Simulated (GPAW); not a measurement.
## Ballistic transport through an Ir chain with a Sn atom bridging one bond, from relaxation to T(E)

How well does an Ir chain with a Sn atom bridging one bond conduct once its atoms have relaxed, and how much do cheaper levels lose?

Program: GPAW 26.7.0. Level of theory: GPAW LCAO, PAW setups; relaxation of the junction within the symmetry of its start, lead ends held, in the first sound run; inputs show where later runs differ. Results are calculated unless marked as measured.

### Step 1. The starting structure

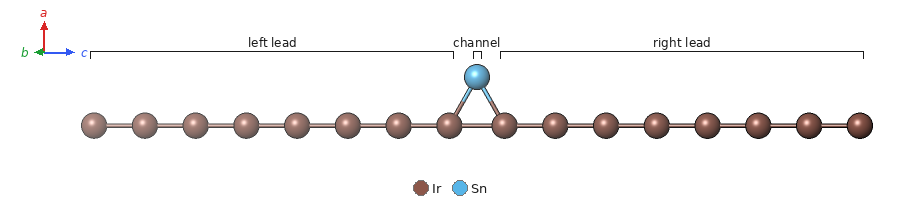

Start, viewed from the side, with the c axis across the page; iridium brown, tin blue.

The cell holds 17 atoms: 16 Ir and 1 Sn. Cell: a = 9.000 Å, b = 9.000 Å, c = 37.000 Å, α = 90.0°, β = 90.0°, γ = 90.0°. Regions: left lead, 8 atoms (8 Ir); channel, 1 atom (1 Sn); right lead, 8 atoms (8 Ir). Vacuum lies along a and b. The structure is stacked along c, and the current runs across the ab planes.

### Step 2. Relaxation

Transmission follows bond lengths closely, so the atoms between the held lead ends are relaxed first, within whatever symmetry the start has.

run.py

```python
import json
from ase import Atoms
from ase.constraints import FixAtoms
from ase.optimize import BFGS
from gpaw import GPAW, FermiDirac

device = Atoms(
    ['Ir', 'Ir', 'Ir', 'Ir', 'Ir', 'Ir', 'Ir', 'Ir', 'Sn', 'Ir', 'Ir', 'Ir', 'Ir', 'Ir', 'Ir', 'Ir', 'Ir'],
    positions=[
        [4.50000, 4.50000, 1.15000],
        [4.50000, 4.50000, 3.45000],
        [4.50000, 4.50000, 5.75000],
        [4.50000, 4.50000, 8.05000],
        [4.50000, 4.50000, 10.35000],
        [4.50000, 4.50000, 12.65000],
        [4.50000, 4.50000, 14.95000],
        [4.50000, 4.50000, 17.25000],
        [6.66899, 4.50000, 18.50000],
        [4.50000, 4.50000, 19.75000],
        [4.50000, 4.50000, 22.05000],
        [4.50000, 4.50000, 24.35000],
        [4.50000, 4.50000, 26.65000],
        [4.50000, 4.50000, 28.95000],
        [4.50000, 4.50000, 31.25000],
        [4.50000, 4.50000, 33.55000],
        [4.50000, 4.50000, 35.85000]],
    cell=[[9.0, 0.0, 0.0], [0.0, 9.0, 0.0], [0.0, 0.0, 37.0]],
    pbc=True)

device.set_constraint(FixAtoms([0, 1, 2, 3, 4, 5, 6, 10, 11, 12, 13, 14, 15, 16]))
device.calc = GPAW(mode='lcao', basis='dzp', xc='PBE', h=0.18,
                   kpts={'size': (1, 1, 2), 'gamma': True},
                   symmetry={'tolerance': 1e-3, 'extra_ids': [1, 1, 1, 1, 1, 1, 1, 0, 0, 0, 1, 1, 1, 1, 1, 1, 1]},
                   occupations=FermiDirac(0.1), maxiter=250,
                   mixer=dict(beta=0.1, nmaxold=8, weight=100.0),
                   convergence=dict(density=0.0001), txt='relax.txt')
path = []
opt = BFGS(device, maxstep=0.15)
opt.attach(lambda: path.append((device.get_potential_energy(), device.positions.tolist(), device.get_forces().tolist())))
relaxed = bool(opt.run(fmax=0.05, steps=50))
json.dump(dict(relaxed=relaxed, path=path, positions=device.positions.tolist(), moments=device.get_magnetic_moments().tolist(),
               forces=device.get_forces(apply_constraint=False).tolist()), open('result.json', 'w'))
```

The run is started by

```
OMP_NUM_THREADS=1 OPENBLAS_NUM_THREADS=1 python run.py
```

What it wrote:

```text
Step          Energy          fmax
BFGS:    0      -81.260731        2.218063
BFGS:    1      -81.390357        1.298184
BFGS:    2      -81.484976        0.259805
BFGS:    3      -81.486921        0.198960
BFGS:    4      -81.490374        0.418660
BFGS:    5      -81.494151        0.437287
BFGS:    6      -81.537379        1.125819
BFGS:    7      -81.591066        1.537630
BFGS:    8      -81.751253        0.609194
BFGS:    9      -81.870388        0.788388
BFGS:   10      -81.959723        0.810414
BFGS:   11      -82.005959        0.592336
BFGS:   12      -82.020174        0.512996
BFGS:   13      -82.030567        0.366634
BFGS:   14      -82.037811        0.103076
BFGS:   15      -82.038659        0.085208
BFGS:   16      -82.032528        0.359148
BFGS:   17      -82.038839        0.040626
```

Run time: 32 min. Hardware: 1 thread of Intel Xeon Platinum 8559C (Emerald Rapids), shared host; peak memory 1.9 GiB.

The steps of the relaxation:

```
step  energy less that of the first step (eV)  largest force (eV/Å)
   1                                   0.0000                2.2181
   2                                  -0.1289                1.2982
   3                                  -0.2221                0.2598
   4                                  -0.2242                0.1990
   5                                  -0.2278                0.4187
   6                                  -0.2324                0.4373
   7                                  -0.2849                1.1258
   8                                  -0.3514                1.5376
   9                                  -0.5143                0.6092
  10                                  -0.6430                0.7884
  11                                  -0.7373                0.8104
  12                                  -0.7845                0.5923
  13                                  -0.7990                0.5130
  14                                  -0.8102                0.3666
  15                                  -0.8190                0.1031
  16                                  -0.8201                0.0852
  17                                  -0.8149                0.3591
  18                                  -0.8205                0.0406
```

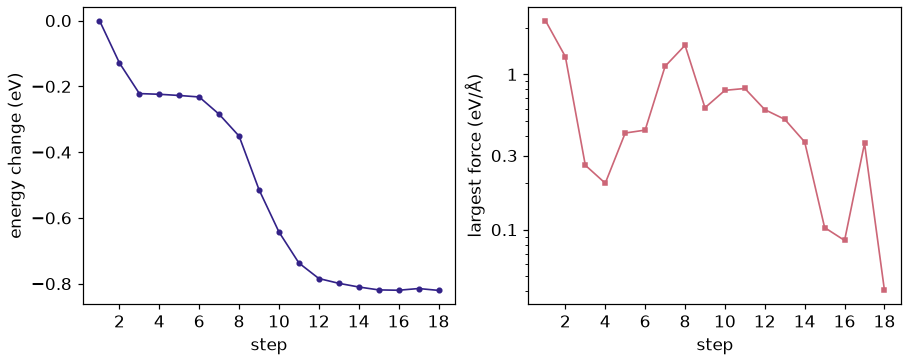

Energy and largest force along the relaxation.

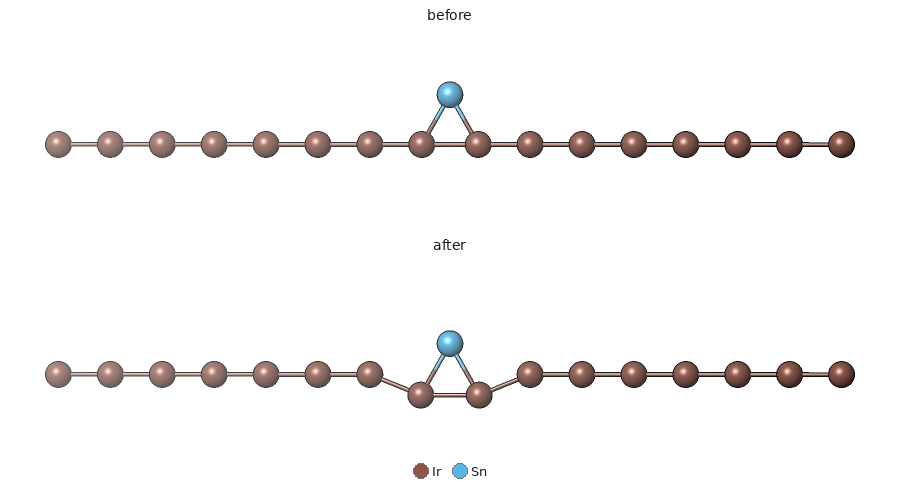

The structure before and after the relaxation, drawn at the same scale.

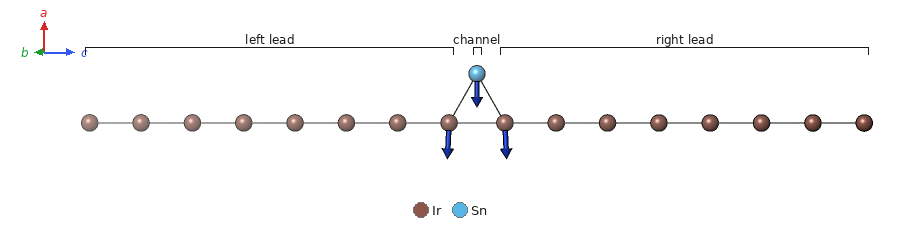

Displacements in the relaxation, exaggerated; the longest in the cell stands for 0.90 Å.

The atoms that moved most (Å):

```
atom      dx     dy      dz  length
Ir10  -0.900  0.000   0.044   0.901
 Ir8  -0.900  0.000  -0.044   0.901
 Sn9  -0.825  0.000   0.000   0.825
```

The relaxation lowered the energy of the cell by 0.821 eV (energies extrapolated to zero smearing; the optimiser's log prints free energies). The largest force left on a free atom is 0.041 eV/Å.

### Step 3. GPAW, dzp

The script solves lead and junction separately, takes H and S in the orbital basis, and joins semi-infinite leads through their self-energies; the dzp basis is the working standard.

This step: GPAW LCAO, PAW setups; Landauer transmission from Green's functions with principal layers (ASE), zero bias (GPAW 26.7.0).

run.py

```python
import json
import numpy as np
from ase import Atoms
from ase.transport.calculators import TransportCalculator
from gpaw import GPAW, FermiDirac
from gpaw.lcao.tools import get_lcao_hamiltonian
from scipy.linalg import eigh

# The junction with lead layers at both ends, along the third cell vector
device = Atoms(
    ['Ir', 'Ir', 'Ir', 'Ir', 'Ir', 'Ir', 'Ir', 'Ir', 'Sn', 'Ir', 'Ir', 'Ir', 'Ir', 'Ir', 'Ir', 'Ir', 'Ir'],
    positions=[
        [4.50000, 4.50000, 1.15000],
        [4.50000, 4.50000, 3.45000],
        [4.50000, 4.50000, 5.75000],
        [4.50000, 4.50000, 8.05000],
        [4.50000, 4.50000, 10.35000],
        [4.50000, 4.50000, 12.65000],
        [4.50000, 4.50000, 14.95000],
        [3.59999, 4.50000, 17.20639],
        [5.84372, 4.50000, 18.50000],
        [3.59999, 4.50000, 19.79361],
        [4.50000, 4.50000, 22.05000],
        [4.50000, 4.50000, 24.35000],
        [4.50000, 4.50000, 26.65000],
        [4.50000, 4.50000, 28.95000],
        [4.50000, 4.50000, 31.25000],
        [4.50000, 4.50000, 33.55000],
        [4.50000, 4.50000, 35.85000]],
    cell=[[9.0, 0.0, 0.0], [0.0, 9.0, 0.0], [0.0, 0.0, 37.0]],
    pbc=True)

# One principal layer of the lead: the first 5 atoms of the device
lead = Atoms(
    ['Ir', 'Ir', 'Ir', 'Ir', 'Ir'],
    positions=[
        [4.50000, 4.50000, 1.15000],
        [4.50000, 4.50000, 3.45000],
        [4.50000, 4.50000, 5.75000],
        [4.50000, 4.50000, 8.05000],
        [4.50000, 4.50000, 10.35000]],
    cell=[[9.0, 0.0, 0.0], [0.0, 9.0, 0.0], [0.0, 0.0, 11.5]],
    pbc=True)

settings = dict(mode='lcao', basis='dzp', xc='PBE', h=0.2,
                occupations=FermiDirac(0.1), maxiter=250,
                mixer=dict(beta=0.1, nmaxold=8, weight=100.0),
                convergence=dict(density=0.0001))
energies = np.arange(-2, 2 + 1e-9, 0.025)
eta = 0.0001
n1, n2 = 1, 1
# k and -k transmit alike, so half of the mesh across the current serves
mesh = [(i, j) for i in range(n1) for j in range(n2) if (i, j) <= (-i % n1, -j % n2)]
weights = np.array([1 if (i, j) == (-i % n1, -j % n2) else 2 for i, j in mesh]) / (n1 * n2)

# [... helper functions left out ...]
fermi_lead = ground_state(lead, (1, 1, 10), 'lead.txt')
fermi_device = ground_state(device, (1, 1, 2), 'device.txt')
# [... loop over the mesh left out, but for ...]
        # Shift the lead onto the potential of the device's first layer
        shift = ((H[:, 0, 0] - H0[:, 0, 0]) / S0[0, 0]).real.mean()
# [...]
kT = 8.617333e-5 * 300
bias = [0.1, 0.2, 0.5, 1.0, 1.5, 2.0]
# [... integrals and printing left out ...]
```

What it wrote:

```text
basis functions: device 455, principal layer 135
Fermi level: lead -3.8817 eV, device -3.6628 eV; lead shifted by -0.0162 eV
largest coupling past the next layer 1.48e-06 eV, largest misfit of the first layer 0.084 eV
  E-E_F (eV)   T (one spin)  [channel counts left out]
    -2.000    2.7023e+00
    -1.975    2.6852e+00
    -1.950    2.6688e+00
    -1.925    2.6506e+00
    -1.900    2.6290e+00
    -1.875    2.5983e+00
    -1.850    2.5653e+00
    -1.825    2.5255e+00
    -1.800    2.4804e+00
    -1.775    2.4318e+00
    -1.750    2.3705e+00
    -1.725    2.3317e+00
    -1.700    2.2862e+00
    -1.675    2.2477e+00
    -1.650    2.2190e+00
    -1.625    2.2026e+00
[...]
1.825    9.9190e-01
     1.850    9.9478e-01
     1.875    9.9717e-01
     1.900    9.9821e-01
     1.925    9.9855e-01
     1.950    9.9866e-01
     1.975    9.9643e-01
     2.000    9.9277e-01
conductance at 300 K: 3.1559 G0 a cell; thermopower 7.575 uV/K
current from the zero-bias T(E) at 0.1 V: 24.381 uA
current from the zero-bias T(E) at 0.2 V: 48.507 uA
current from the zero-bias T(E) at 0.5 V: 120.8 uA
current from the zero-bias T(E) at 1.0 V: 241.22 uA
current from the zero-bias T(E) at 1.5 V: 363.99 uA
current from the zero-bias T(E) at 2.0 V: 474.18 uA
```

It took 3.3 min on 1 thread; peak memory 1.4 GiB.

Numbers from this step:

```
conductance                                    : 3.156 G₀
largest coupling past the next principal layer : 1.48e-6 eV
largest misfit of the first principal layer    : 0.08433 eV
shift that aligns the lead                     : -0.01625 eV
basis functions of the junction                : 455
basis functions of a principal layer           : 135
transmission at the Fermi level (one spin)     : 3.176
```

One spin. Table of transmission, zone mean by energy, zero at the Fermi level:

```
energy (eV)  transmission, zone mean
    -2.0000                     2.70
    -1.7500                     2.37
    -1.5000                     2.32
    -1.2500                     2.80
    -1.0000                     3.45
    -0.7500                     4.23
    -0.6500                     4.42
    -0.5000                     4.13
    -0.2500                     3.63
     0.0000                     3.18
     0.2500                     2.57
     0.5000                     2.19
     0.7500                     1.89
     1.0000                     1.78
     1.2500                     1.93
     1.5000                     1.50
     1.7500                    0.987
     2.0000                    0.993
```

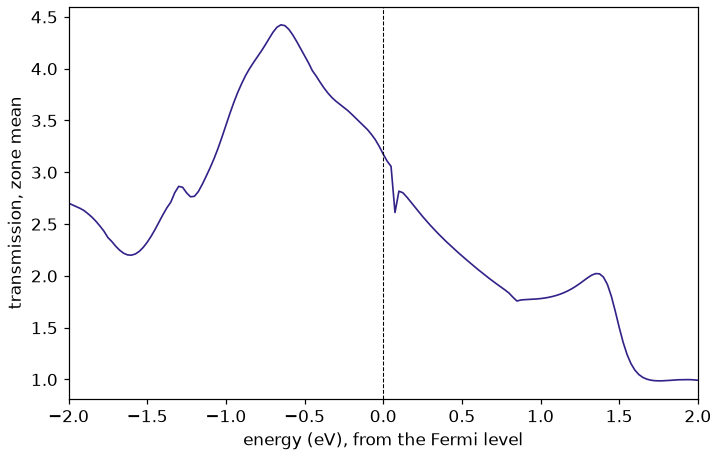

Transmission, zone mean, plotted against energy.

Not self-consistent under bias; the bias window is split evenly. The current through one cell, from the zero-bias transmission by bias:

```
bias (V)  current through one cell, from the zero-bias transmission (μA)
   0.100                                                            24.4
   0.200                                                            48.5
   0.500                                                             121
   1.000                                                             241
   1.500                                                             364
   2.000                                                             474
```

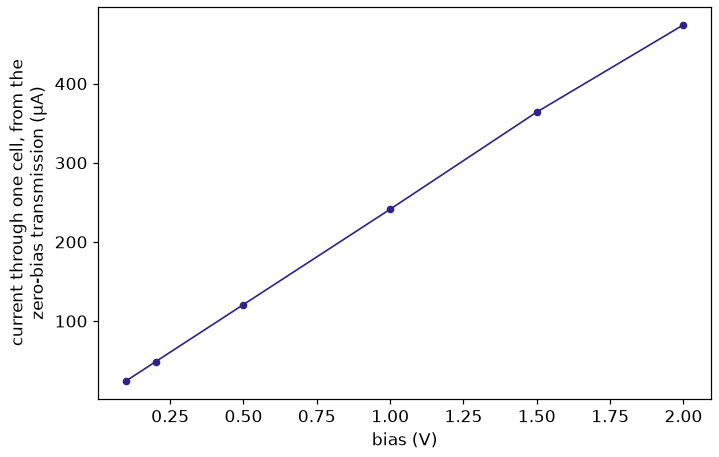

Current through one cell, from the zero-bias transmission, plotted against bias.

Table of transmission of the three most open eigenchannels by energy, zero at the Fermi level:

```
energy (eV)  channel 1  channel 2  channel 3
     -2.000      0.944      0.720      0.594
     -1.800      0.910      0.677      0.524
     -1.600      0.895      0.739      0.558
     -1.400      0.899      0.806      0.789
     -1.200      0.930      0.887      0.475
     -1.000      0.978      0.947      0.639
     -0.800      0.994      0.986      0.786
     -0.600      0.991      0.976      0.951
     -0.400      0.993      0.957      0.918
     -0.200      0.980      0.918      0.846
      0.000      0.899      0.813      0.747
      0.200      0.987      0.837      0.630
      0.400      0.871      0.841      0.524
      0.600      0.827      0.773      0.418
      0.800      0.807      0.714      0.301
      1.000      0.893      0.718      0.170
      1.200      0.905      0.832      0.140
      1.400      0.967      0.911      0.111
      1.600      0.929     0.0931     0.0681
      1.800      0.974     0.0141    0.00127
      2.000      0.993     7.8e-7    6.7e-11
```

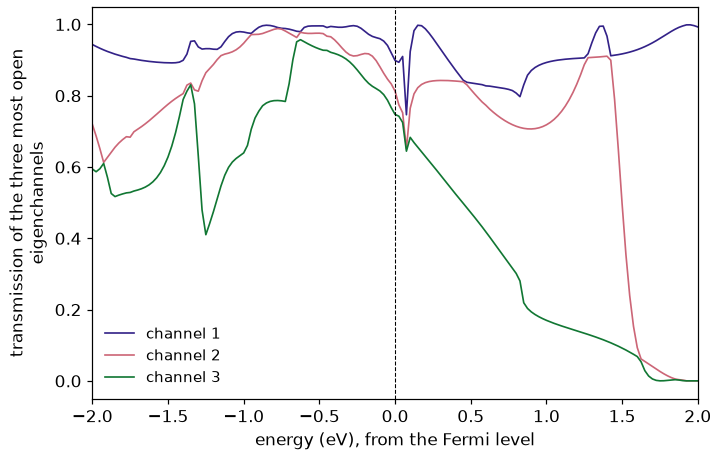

Transmission of the three most open eigenchannels, plotted against energy.

Couplings past the next layer reach 1.5e-6 eV, small enough to drop; the matrix elements of the cell's first layer differ from the bulk lead's by up to 0.084 eV. That layer keeps its own values in the calculation, and only beyond it is the lead taken as perfect. The Fermi levels of lead and junction count from different zeros of potential, one for each periodic cell; with both set to zero, the small remaining shift is what aligns them. Without spin-orbit coupling, which is large for these atoms, channel counts and T are those of the scalar-relativistic bands. By hand: G = 3.156 × 77.48 μS = 245 μS, a resistance of 4.09 kΩ; at 0.1 V a linear junction would pass 24.5 μA, and the integral over the bias window gives 24.4 μA.

### Step 4. Single-zeta polarised basis

The second zeta is dropped, the polarisation orbitals stay.

run.py, as its differences from that of step 3:

```diff
@@ -44,3 +44,3 @@
 
-settings = dict(mode='lcao', basis='dzp', xc='PBE', h=0.2,
+settings = dict(mode='lcao', basis='szp(dzp)', xc='PBE', h=0.2,
                 occupations=FermiDirac(0.1), maxiter=250,
```

What it wrote:

```text
basis functions: device 254, principal layer 75
Fermi level: lead -3.5970 eV, device -3.4026 eV; lead shifted by -0.0111 eV
largest coupling past the next layer 1.48e-06 eV, largest misfit of the first layer 0.086 eV
  E-E_F (eV)   T (one spin)  [channel counts left out]
    -2.000    2.6565e+00
    -1.975    2.6300e+00
    -1.950    2.6040e+00
    -1.925    2.5721e+00
    -1.900    2.5350e+00
    -1.875    2.4934e+00
    -1.850    2.4484e+00
    -1.825    2.4024e+00
    -1.800    2.3565e+00
    -1.775    2.3136e+00
    -1.750    2.2765e+00
    -1.725    2.2478e+00
    -1.700    2.2301e+00
    -1.675    2.2255e+00
    -1.650    2.2353e+00
    -1.625    2.2599e+00
[...]
1.825    1.0177e+00
     1.850    1.0171e+00
     1.875    1.0140e+00
     1.900    1.0070e+00
     1.925    9.9434e-01
     1.950    9.7570e-01
     1.975    9.6431e-01
     2.000    9.5022e-01
conductance at 300 K: 3.1859 G0 a cell; thermopower 6.734 uV/K
current from the zero-bias T(E) at 0.1 V: 24.637 uA
current from the zero-bias T(E) at 0.2 V: 49.016 uA
current from the zero-bias T(E) at 0.5 V: 121.22 uA
current from the zero-bias T(E) at 1.0 V: 241.54 uA
current from the zero-bias T(E) at 1.5 V: 363.85 uA
current from the zero-bias T(E) at 2.0 V: 472.46 uA
```

Wall time 2 min (1 thread); peak memory 1.3 GiB.

Numbers from this step:

* conductance: 3.186 G₀
* largest misfit of the first principal layer: 0.08555 eV
* shift that aligns the lead: -0.01111 eV
* basis functions of the junction: 254
* basis functions of a principal layer: 75
* transmission at the Fermi level (one spin): 3.202

One spin. The transmission, zone mean by energy, zero at the Fermi level:

```
energy (eV)  transmission, zone mean
    -2.0000                     2.66
    -1.7500                     2.28
    -1.5000                     2.57
    -1.4250                     2.72
    -1.2500                     2.47
    -1.0000                     3.23
    -0.7500                     4.10
    -0.6250                     4.41
    -0.5000                     4.15
    -0.2500                     3.63
     0.0000                     3.20
     0.2500                     2.56
     0.5000                     2.19
     0.7500                     1.91
     1.0000                     1.93
     1.2500                     1.96
     1.5000                     1.05
     1.7500                     1.01
     2.0000                    0.950
```

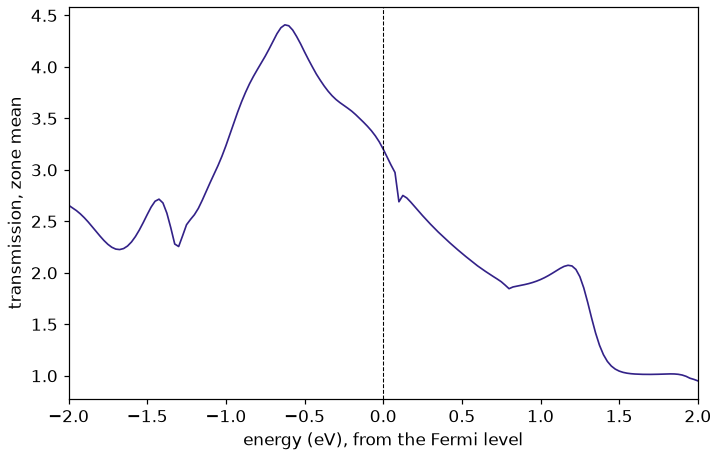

Transmission, zone mean, plotted against energy.

Not self-consistent under bias; the bias window is split evenly. Table of current through one cell, from the zero-bias transmission by bias:

```
bias (V)  current through one cell, from the zero-bias transmission (μA)
   0.100                                                            24.6
   0.200                                                            49.0
   0.500                                                             121
   1.000                                                             242
   1.500                                                             364
   2.000                                                             472
```

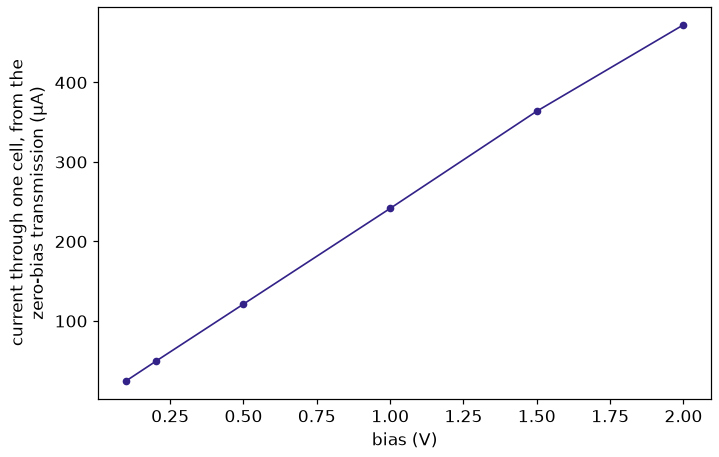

Current through one cell, from the zero-bias transmission, plotted against bias.

The transmission of the three most open eigenchannels by energy, zero at the Fermi level:

```
energy (eV)  channel 1  channel 2  channel 3
    -2.0000      0.931      0.634      0.614
    -1.7500      0.904      0.704      0.543
    -1.5000      0.923      0.813      0.740
    -1.2500      0.976      0.886      0.375
    -1.0000      0.992      0.957      0.632
    -0.7500      0.992      0.980      0.755
    -0.5000      0.993      0.980      0.914
    -0.2500      0.996      0.919      0.866
     0.0000      0.923      0.821      0.746
     0.2500      0.971      0.826      0.588
     0.5000      0.838      0.828      0.459
     0.7500      0.809      0.771      0.323
     1.0000      0.904      0.842      0.188
     1.2500      0.915      0.895      0.152
     1.5000      0.931      0.101     0.0129
     1.7500      0.986     0.0156     0.0125
     2.0000      0.950     1.3e-7     2.3e-9
```

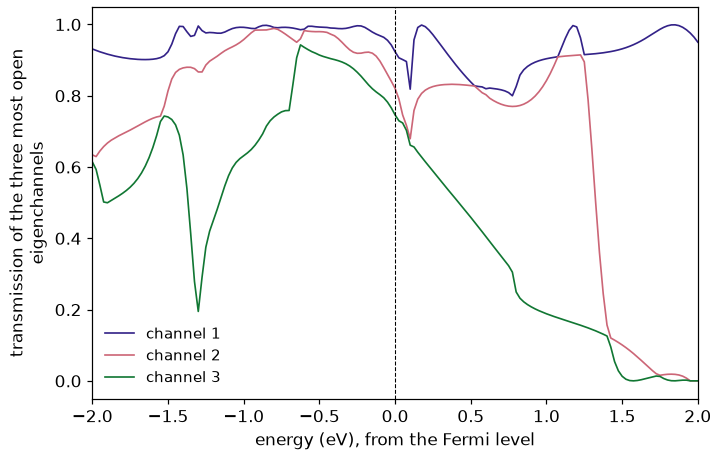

Transmission of the three most open eigenchannels against energy.

The conductance, 3.19 G₀, lies 1.0 % above that of the dzp run.

(Part 1 of 2 ends here.)

[Logs are printed without paths, hosts, clocks, repeated set-up lines and the standing remarks that a program may print on its own settings, such as how far it seeks lower states.]

[Hosts, paths, dates, database ids (printed as entryN), source tags and the programs' standing remarks are cut or masked in the printed files.]
